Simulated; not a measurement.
Nudged elastic band of AlTiH₃Cl₄O

AlTiH₃Cl₄O, computed with RKS PBE/def2-SVP.

It belongs to a series of runs on one base structure; here: band between the two ends. Figures and captions count atoms from 1; the log counts them from 0 in places.

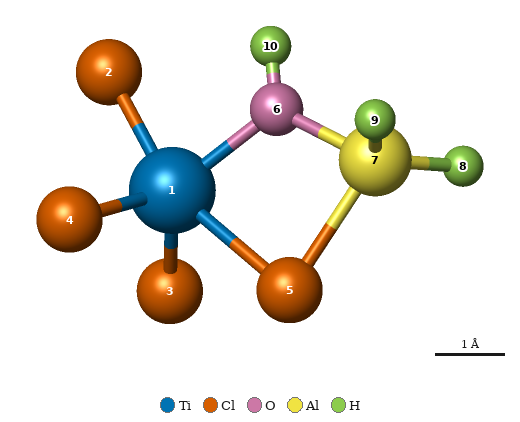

*The input geometry (ball-and-stick view, seen at a tilt; atoms are numbered from 1 in the order of the input). Sticks mark near contacts.*

Bond lengths as drawn: Al–Cl 2.29 Å, Al–H 1.59 to 1.60 Å, Al–O 1.89 Å, Cl–Ti 2.18 to 2.58 Å, H–O 0.98 Å and O–Ti 1.97 Å.

## Input
```yaml
crystal:
  periodic: [false, false, false]
  atoms:
    - { symbol: Ti, position_ang: [-0.264724, 0.269949, 0.26897] }
    - { symbol: Cl, position_ang: [0.235019, 0.876518, 2.342303] }
    - { symbol: Cl, position_ang: [1.504955, -0.904588, -0.227351] }
    - { symbol: Cl, position_ang: [-0.25527, 2.202151, -0.735464] }
    - { symbol: Cl, position_ang: [-1.4893, -0.79804, -1.731115] }
    - { symbol: O, position_ang: [-1.939556, -0.478033, 0.99956] }
    - { symbol: Al, position_ang: [-3.129239, -1.303366, -0.220618] }
    - { symbol: H, position_ang: [-3.184381, -2.871393, 0.065378] }
    - { symbol: H, position_ang: [-4.407564, -0.372906, -0.431501] }
    - { symbol: H, position_ang: [-2.076342, -0.358492, 1.959335] }
basis:
  gaussian: { orbitals: def2-SVP }
hamiltonian:
  xc: pbe
neb:
  order_check: false
  images: 5
  f_tol: 0.05
  max_iterations: 60
  final_atoms:
    - { symbol: Ti, position_ang: [-0.55940097, 0.05339573, -0.14552352] }
    - { symbol: Cl, position_ang: [0.04370602, 0.8716866, 2.65928941] }
    - { symbol: Cl, position_ang: [1.28701721, -1.13246916, 0.02856894] }
    - { symbol: Cl, position_ang: [-0.47671384, 2.21198102, -0.56896127] }
    - { symbol: Cl, position_ang: [-1.55943268, -0.82199145, -2.0971989] }
    - { symbol: O, position_ang: [-1.91723057, -0.49836971, 0.76792575] }
    - { symbol: Al, position_ang: [-3.15504643, -1.34438864, -0.33073335] }
    - { symbol: H, position_ang: [-3.12235673, -2.92622706, -0.16152899] }
    - { symbol: H, position_ang: [-4.43058782, -0.43386489, -0.6061325] }
    - { symbol: H, position_ang: [-1.11635619, 0.28204756, 2.74379142] }
  initial_path:
    images:
      - { positions_ang: [[-0.264724, 0.269949, 0.26897], [0.235019, 0.876518, 2.342303], [1.504955, -0.904588, -0.227351], [-0.25527, 2.202151, -0.735464], [-1.4893, -0.79804, -1.731115], [-1.939556, -0.478033, 0.99956], [-3.129239, -1.303366, -0.220618], [-3.184381, -2.871393, 0.065378], [-4.407564, -0.372906, -0.431501], [-2.076342, -0.358492, 1.959335]] }
      - { positions_ang: [[-0.16887823, 0.15952062, 0.20237668], [0.11672941, 0.59409185, 2.48951385], [1.76813004, -0.65870865, -0.35111233], [-0.49611764, 2.09597317, -0.76998056], [-1.36678407, -1.19189281, -1.39330474], [-1.9984508, -0.30643649, 0.88466077], [-3.22804539, -1.17011176, -0.18036544], [-3.18546509, -2.71217705, -0.12165438], [-4.5420911, -0.32786629, -0.40950515], [-1.90542913, -0.22059259, 1.9388683]] }
      - { positions_ang: [[-0.07303246, 0.04909224, 0.13578335], [-0.00156019, 0.3116657, 2.6367247], [2.03130508, -0.4128293, -0.47487365], [-0.73696528, 1.98979534, -0.80449712], [-1.24426814, -1.58574563, -1.05549447], [-2.05734559, -0.13483998, 0.76976153], [-3.32685179, -1.03685751, -0.14011288], [-3.18654917, -2.5529611, -0.30868677], [-4.67661819, -0.28282658, -0.3875093], [-1.73451627, -0.08269318, 1.9184016]] }
      - { positions_ang: [[0.02281331, -0.06133614, 0.06919003], [-0.11984978, 0.02923955, 2.78393556], [2.29448013, -0.16694995, -0.59863498], [-0.97781292, 1.88361751, -0.83901368], [-1.12175221, -1.97959844, -0.71768421], [-2.11624039, 0.03675653, 0.6548623], [-3.42565818, -0.90360327, -0.09986032], [-3.18763326, -2.39374514, -0.49571915], [-4.81114529, -0.23778687, -0.36551345], [-1.5636034, 0.05520623, 1.89793491]] }
      - { positions_ang: [[-0.17125812, -0.02309218, -0.00238115], [-0.06533118, 0.31005523, 2.74238684], [1.95865915, -0.48878969, -0.38956701], [-0.81077989, 1.99307201, -0.74899621], [-1.2676457, -1.59372944, -1.17752244], [-2.04990378, -0.14161888, 0.69255012], [-3.33545427, -1.05053173, -0.17681799], [-3.16587441, -2.57123911, -0.38432243], [-4.6842928, -0.30314621, -0.4457198], [-1.414521, 0.13082001, 2.17988708]] }
      - { positions_ang: [[-0.36532955, 0.01515178, -0.07395234], [-0.01081258, 0.59087091, 2.70083813], [1.62283818, -0.81062942, -0.18049903], [-0.64374687, 2.10252652, -0.65897874], [-1.41353919, -1.20786045, -1.63736067], [-1.98356717, -0.3199943, 0.73023793], [-3.24525035, -1.19746019, -0.25377567], [-3.14411557, -2.74873309, -0.27292571], [-4.55744031, -0.36850555, -0.52592615], [-1.26543859, 0.20643378, 2.46183925]] }
      - { positions_ang: [[-0.55940097, 0.05339573, -0.14552352], [0.04370602, 0.8716866, 2.65928941], [1.28701721, -1.13246916, 0.02856894], [-0.47671384, 2.21198102, -0.56896127], [-1.55943268, -0.82199145, -2.0971989], [-1.91723057, -0.49836971, 0.76792575], [-3.15504643, -1.34438864, -0.33073335], [-3.12235673, -2.92622706, -0.16152899], [-4.43058782, -0.43386489, -0.6061325], [-1.11635619, 0.28204756, 2.74379142]] }
```

Run on 4 threads of Arm Neoverse V2, 24 GiB of memory available, shared host.

Launched with:
```bash
dft run input.yaml --threads 4 --pin off --max-ram 5120MiB --backend cpu --events-out ev --progress --plain --runs-dir out
```

## The program's output
```
Engine: dft, aarch64-unknown-linux-gnu
Functional definition: PBE
  parameter kappa = 0.804
  parameter beta = 0.06672455060314922
  exchange = pbe_x(kappa = kappa, mu = beta*pi^2/3)
  correlation = pbe_c(beta = beta)
1670 factors; their error is unknown
mean field evaluation 1: about -81847.9711 eV, gradient 5.6e1 eV
mean field evaluation 2: about -81724.0838 eV, gradient 2.3e2 eV
mean field evaluation 4: about -81799.7611 eV, gradient 1.8e2 eV
mean field evaluation 8: about -81853.8468 eV, gradient 8.5e-2 eV
mean field -81853.76729098 eV, -3008.0704654672 hartree, gradient 2.1e-5 eV, S^2 0.000000; 0 other end points of the search recorded, 0 dependent functions left out
the calculation of the forces begins
reference -81853.76739015 eV, -3008.0704691119 hartree; 57, 57 occupied and 93, 93 virtual orbitals, 1670 factors
1670 factors; their error is unknown
mean field evaluation 16: about -81841.9540 eV, gradient 6.5e1 eV
mean field -81852.99913430 eV, -3008.0422362301 hartree, gradient 9.9e-6 eV, S^2 0.000000; 0 other end points of the search recorded, 0 dependent functions left out
[... from here on the field's lines of each further geometry are left out, up to the last ...]
NEB iter   1: max|band force component| = 4.629e0 eV/Å  barrier→ = 4.4128 eV  barrier← = 3.6447 eV  Δτ_max = 0.2000 Å  (483 SCF iters)
NEB iter   2: max|band force component| = 2.829e0 eV/Å  barrier→ = 2.8601 eV  barrier← = 2.0920 eV  Δτ_max = 0.2000 Å  (195 SCF iters)
NEB iter   3: max|band force component| = 2.751e0 eV/Å  barrier→ = 2.0160 eV  barrier← = 1.2478 eV  Δτ_max = 0.1925 Å  (183 SCF iters)
NEB iter   4: max|band force component| = 1.431e0 eV/Å  barrier→ = 1.4560 eV  barrier← = 0.6878 eV  Δτ_max = 0.1934 Å  (173 SCF iters)
NEB iter   5: max|band force component| = 1.189e0 eV/Å  barrier→ = 1.2428 eV  barrier← = 0.4747 eV  Δτ_max = 0.1981 Å  (176 SCF iters)
NEB iter   6: max|band force component| = 3.124e0 eV/Å  barrier→ = 1.1284 eV  barrier← = 0.3602 eV  Δτ_max = 0.1000 Å  (179 SCF iters)
NEB iter   7: max|band force component| = 8.785e-1 eV/Å  barrier→ = 1.0627 eV  barrier← = 0.2946 eV  Δτ_max = 0.1986 Å  (169 SCF iters)
NEB iter   8: max|band force component| = 1.028e0 eV/Å  barrier→ = 0.8940 eV  barrier← = 0.1258 eV  Δτ_max = 0.0970 Å  (191 SCF iters)
NEB iter   9: max|band force component| = 1.324e0 eV/Å  barrier→ = 0.8894 eV  barrier← = 0.1212 eV  Δτ_max = 0.2000 Å  (172 SCF iters)
NEB iter  10: max|band force component| = 9.123e-1 eV/Å  barrier→ = 0.8567 eV  barrier← = 0.0885 eV  Δτ_max = 0.2000 Å  (191 SCF iters)
NEB iter  11: max|band force component| = 7.313e-1 eV/Å  barrier→ = 0.8487 eV  barrier← = 0.0805 eV  Δτ_max = 0.1999 Å  (193 SCF iters)
NEB iter  12: max|band force component| = 5.614e-1 eV/Å  barrier→ = 0.8344 eV  barrier← = 0.0662 eV  Δτ_max = 0.1888 Å  (186 SCF iters)
NEB iter  13: max|band force component| = 5.288e-1 eV/Å  barrier→ = 0.8315 eV  barrier← = 0.0634 eV  Δτ_max = 0.2000 Å  (187 SCF iters)
NEB iter  14: max|band force component| = 1.083e0 eV/Å  barrier→ = 0.8992 eV  barrier← = 0.1310 eV  Δτ_max = 0.0913 Å  (188 SCF iters)
NEB iter  15: max|band force component| = 9.045e-1 eV/Å  barrier→ = 0.9292 eV  barrier← = 0.1611 eV  Δτ_max = 0.0988 Å  (168 SCF iters)
NEB iter  16: max|band force component| = 8.644e-1 eV/Å  barrier→ = 0.9421 eV  barrier← = 0.1739 eV  Δτ_max = 0.0989 Å  (176 SCF iters)
NEB iter  17: max|band force component| = 7.805e-1 eV/Å  barrier→ = 0.9412 eV  barrier← = 0.1730 eV  Δτ_max = 0.2000 Å  (176 SCF iters)
NEB iter  18: max|band force component| = 9.169e-1 eV/Å  barrier→ = 0.9583 eV  barrier← = 0.1901 eV  Δτ_max = 0.1000 Å  (186 SCF iters)
NEB iter  19: max|band force component| = 3.412e-1 eV/Å  barrier→ = 0.8867 eV  barrier← = 0.1185 eV  CI = image 4  Δτ_max = 0.1709 Å  (168 SCF iters)
NEB iter  20: max|band force component| = 3.639e-1 eV/Å  barrier→ = 0.9424 eV  barrier← = 0.1743 eV  CI = image 4  Δτ_max = 0.0847 Å  (179 SCF iters)
NEB iter  21: max|band force component| = 3.159e-1 eV/Å  barrier→ = 0.9267 eV  barrier← = 0.1586 eV  CI = image 4  Δτ_max = 0.0425 Å  (168 SCF iters)
NEB iter  22: max|band force component| = 1.611e-1 eV/Å  barrier→ = 0.9260 eV  barrier← = 0.1579 eV  CI = image 4  Δτ_max = 0.0200 Å  (171 SCF iters)
NEB iter  23: max|band force component| = 1.031e-1 eV/Å  barrier→ = 0.9240 eV  barrier← = 0.1559 eV  CI = image 4  Δτ_max = 0.0428 Å  (162 SCF iters)
NEB iter  24: max|band force component| = 8.721e-2 eV/Å  barrier→ = 0.9198 eV  barrier← = 0.1516 eV  CI = image 4  Δτ_max = 0.0428 Å  (167 SCF iters)
NEB iter  25: max|band force component| = 9.081e-2 eV/Å  barrier→ = 0.9182 eV  barrier← = 0.1501 eV  CI = image 4  Δτ_max = 0.0213 Å  (168 SCF iters)
NEB iter  26: max|band force component| = 6.629e-2 eV/Å  barrier→ = 0.9175 eV  barrier← = 0.1493 eV  CI = image 4  Δτ_max = 0.0213 Å  (171 SCF iters)
NEB iter  27: max|band force component| = 5.144e-2 eV/Å  barrier→ = 0.9169 eV  barrier← = 0.1488 eV  CI = image 4  Δτ_max = 0.0213 Å  (172 SCF iters)
the calculation of the forces begins
reference -81852.96770743 eV, -3008.0410813137 hartree; 57, 57 occupied and 93, 93 virtual orbitals, 1670 factors
1670 factors; their error is unknown
mean field -81852.85081147 eV, -3008.0367854664 hartree, gradient 9.8e-6 eV, S^2 0.000000; 1 other end points of the search recorded, 0 dependent functions left out
the calculation of the forces begins
reference -81852.85090795 eV, -3008.0367890119 hartree; 57, 57 occupied and 93, 93 virtual orbitals, 1670 factors
NEB iter  28: max|band force component| = 4.524e-2 eV/Å  barrier→ = 0.9165 eV  barrier← = 0.1483 eV  CI = image 4  Δτ_max = 0.0000 Å  (318 SCF iters)
```

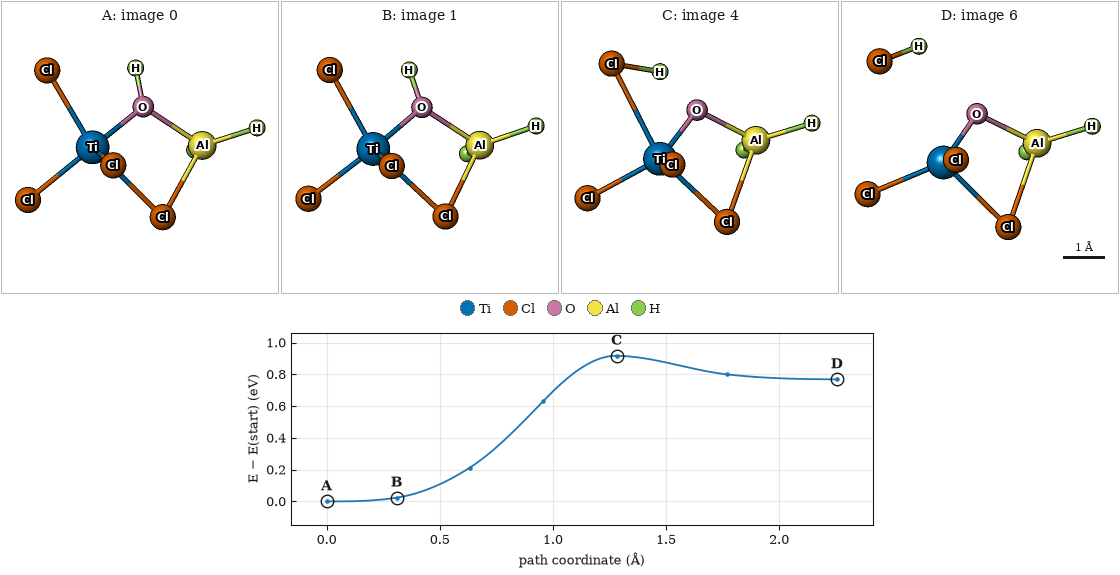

*Images of the last band (counted from 0; ball-and-stick, seen at a tilt) above the energy along the path; the line is a cubic interpolation that uses the forces.*

The highest image is number 4, 0.916 eV above the start and 0.148 eV above the end (the climbing image); the end lies 0.768 eV above the start. The path is 2.25 Å long. The band converged in 28 iterations.

```
Total energy: -81852.85090795 eV, -3008.0367890119 hartree
Atom 0 at    -0.451890     0.126937    -0.004083 Å, force    -0.001193    -0.000828     0.000841 eV/Å
Atom 1 at    -0.192529     0.809987     2.532403 Å, force    -0.003333    -0.002537    -0.010356 eV/Å
Atom 2 at     1.372410    -1.073602     0.013734 Å, force     0.003900     0.000826    -0.001600 eV/Å
Atom 3 at    -0.251012     2.189773    -0.695317 Å, force    -0.002794     0.000942     0.002020 eV/Å
Atom 4 at    -1.531674    -0.824353    -1.906224 Å, force    -0.002478    -0.006313     0.004469 eV/Å
Atom 5 at    -1.922814    -0.424360     0.904256 Å, force     0.009070     0.003157     0.013644 eV/Å
Atom 6 at    -3.143051    -1.318561    -0.166635 Å, force    -0.008488    -0.008970    -0.032989 eV/Å
Atom 7 at    -3.094735    -2.893643     0.054519 Å, force    -0.002973     0.002284     0.001384 eV/Å
Atom 8 at    -4.427165    -0.434080    -0.482785 Å, force    -0.001811     0.001376     0.001702 eV/Å
Atom 9 at    -1.363942     0.103704     2.039629 Å, force     0.010100     0.010064     0.020886 eV/Å
Dipole moment:    -0.029139    -0.005843     0.036961 e Å
this run last wrote the band of iteration 28 to [file]
```

## The last band as extended XYZ (Å, eV, eV/Å)
```
10
Properties=species:S:1:pos:R:3:forces:R:3 image=0 energy=-81853.76729
Ti   -0.2647    0.2699    0.2690    0.0092  -0.0052  -0.0076
Cl    0.2350    0.8765    2.3423   -0.0021   0.0034   0.0043
Cl    1.5050   -0.9046   -0.2274   -0.0050   0.0023   0.0025
Cl   -0.2553    2.2022   -0.7355    0.0032  -0.0021  -0.0041
Cl   -1.4893   -0.7980   -1.7311   -0.0019   0.0069  -0.0045
O    -1.9396   -0.4780    0.9996   -0.0163  -0.0019   0.0268
Al   -3.1292   -1.3034   -0.2206   -0.0011  -0.0013  -0.0009
H    -3.1844   -2.8714    0.0654   -0.0010   0.0047  -0.0042
H    -4.4076   -0.3729   -0.4315    0.0045  -0.0076   0.0010
H    -2.0763   -0.3585    1.9593    0.0105   0.0007  -0.0133
10
Properties=species:S:1:pos:R:3:forces:R:3 image=1 energy=-81853.74399
Ti   -0.2759    0.2682    0.2308    0.0339   0.0220   0.0551
Cl    0.1452    0.8793    2.3374    0.0991   0.0506  -0.0264
Cl    1.4300   -1.0355   -0.1379    0.0129   0.0280  -0.0556
Cl   -0.1453    2.2050   -0.7603    0.0334  -0.0181  -0.0420
Cl   -1.5528   -0.7167   -1.7547    0.0395   0.0184   0.0275
O    -1.9491   -0.4402    0.9815   -0.0035  -0.0008  -0.0026
Al   -3.1392   -1.3084   -0.2003    0.0227   0.0094  -0.0178
H    -3.1004   -2.8822    0.0460   -0.0197   0.0017   0.0160
H    -4.4536   -0.4305   -0.3980   -0.0148  -0.0076   0.0170
H    -1.9652   -0.2771    1.9449   -0.2035  -0.1037   0.0288
10
Properties=species:S:1:pos:R:3:forces:R:3 image=2 energy=-81853.55436
Ti   -0.3048    0.2302    0.1737    0.1876   0.1431   0.2509
Cl    0.0020    0.8534    2.3720    0.3168   0.1139  -0.2330
Cl    1.4170   -1.0787   -0.0472    0.0780   0.0297  -0.1077
Cl   -0.1856    2.1936   -0.7531    0.0853   0.0104  -0.1011
Cl   -1.5321   -0.7877   -1.7745    0.0362   0.0543   0.1956
O    -1.9518   -0.4223    0.9738   -0.0323  -0.0163  -0.0159
Al   -3.1463   -1.3054   -0.1718    0.0027  -0.0114  -0.0755
H    -3.1169   -2.8777    0.0719   -0.0210   0.0042   0.0448
H    -4.4323   -0.4134   -0.4577   -0.0200  -0.0022   0.0457
H    -1.7555   -0.1302    1.9024   -0.6334  -0.3257  -0.0038
10
Properties=species:S:1:pos:R:3:forces:R:3 image=3 energy=-81853.13614
Ti   -0.3675    0.1654    0.0836    0.3672   0.2891   0.4150
Cl   -0.1332    0.8811    2.4344    0.3696   0.0884  -0.3826
Cl    1.3867   -1.1134    0.0548    0.0988   0.0077  -0.0998
Cl   -0.1881    2.1506   -0.7779    0.0832   0.0296  -0.1037
Cl   -1.5121   -0.8728   -1.8256   -0.0053   0.0739   0.3267
O    -1.9460   -0.3888    0.9698   -0.0732   0.0587   0.3712
Al   -3.1454   -1.3043   -0.1495    0.0243   0.0165   0.0206
H    -3.1238   -2.8731    0.1164    0.0013   0.0222   0.0429
H    -4.4152   -0.4176   -0.5127    0.0047   0.0121   0.0466
H    -1.5617    0.0348    1.8963   -0.8706  -0.5982  -0.6368
10
Properties=species:S:1:pos:R:3:forces:R:3 image=4 energy=-81852.85081
Ti   -0.4519    0.1269   -0.0041   -0.0012  -0.0008   0.0008
Cl   -0.1925    0.8100    2.5324   -0.0033  -0.0025  -0.0104
Cl    1.3724   -1.0736    0.0137    0.0039   0.0008  -0.0016
Cl   -0.2510    2.1898   -0.6953   -0.0028   0.0009   0.0020
Cl   -1.5317   -0.8244   -1.9062   -0.0025  -0.0063   0.0045
O    -1.9228   -0.4244    0.9043    0.0091   0.0032   0.0136
Al   -3.1431   -1.3186   -0.1666   -0.0085  -0.0090  -0.0330
H    -3.0947   -2.8936    0.0545   -0.0030   0.0023   0.0014
H    -4.4272   -0.4341   -0.4828   -0.0018   0.0014   0.0017
H    -1.3639    0.1037    2.0396    0.0101   0.0101   0.0209
10
Properties=species:S:1:pos:R:3:forces:R:3 image=5 energy=-81852.96761
Ti   -0.5240    0.0822   -0.1246   -0.0276  -0.0168  -0.0407
Cl   -0.0951    0.8251    2.6677    0.0139   0.0175   0.0350
Cl    1.3295   -1.0854    0.0133   -0.0174  -0.0185   0.0094
Cl   -0.3711    2.2182   -0.6084   -0.0288  -0.0011   0.0138
Cl   -1.5684   -0.8129   -2.0376   -0.0014  -0.0194  -0.0394
O    -1.8982   -0.4576    0.8092    0.0125  -0.0034  -0.0302
Al   -3.1451   -1.3374   -0.2412   -0.0035  -0.0026  -0.0343
H    -3.0842   -2.9146   -0.0437   -0.0042  -0.0021  -0.0144
H    -4.4334   -0.4450   -0.5129   -0.0028  -0.0035  -0.0124
H    -1.2165    0.1893    2.3679    0.0594   0.0500   0.1133
10
Properties=species:S:1:pos:R:3:forces:R:3 image=6 energy=-81852.99913
Ti   -0.5594    0.0534   -0.1455   -0.0135  -0.0057   0.0078
Cl    0.0437    0.8717    2.6593    0.0001   0.0010  -0.0002
Cl    1.2870   -1.1325    0.0286    0.0022  -0.0013  -0.0003
Cl   -0.4767    2.2120   -0.5690    0.0010   0.0026  -0.0006
Cl   -1.5594   -0.8220   -2.0972   -0.0024  -0.0010   0.0018
O    -1.9172   -0.4984    0.7679    0.0111   0.0042  -0.0110
Al   -3.1550   -1.3444   -0.3307   -0.0017  -0.0010  -0.0001
H    -3.1224   -2.9262   -0.1615    0.0003   0.0029  -0.0013
H    -4.4306   -0.4339   -0.6061    0.0023  -0.0018  -0.0006
H    -1.1164    0.2820    2.7438    0.0005   0.0003   0.0045
```

## Results in brief

- outcome: converged
- highest image above the start: 0.916 eV
- highest image above the end: 0.148 eV
- wall time: 6.4 min (CPU time 25 min)
- peak memory: 0.29 GiB

## Notes

Whether the highest image is a saddle point, and of what order, was not checked.
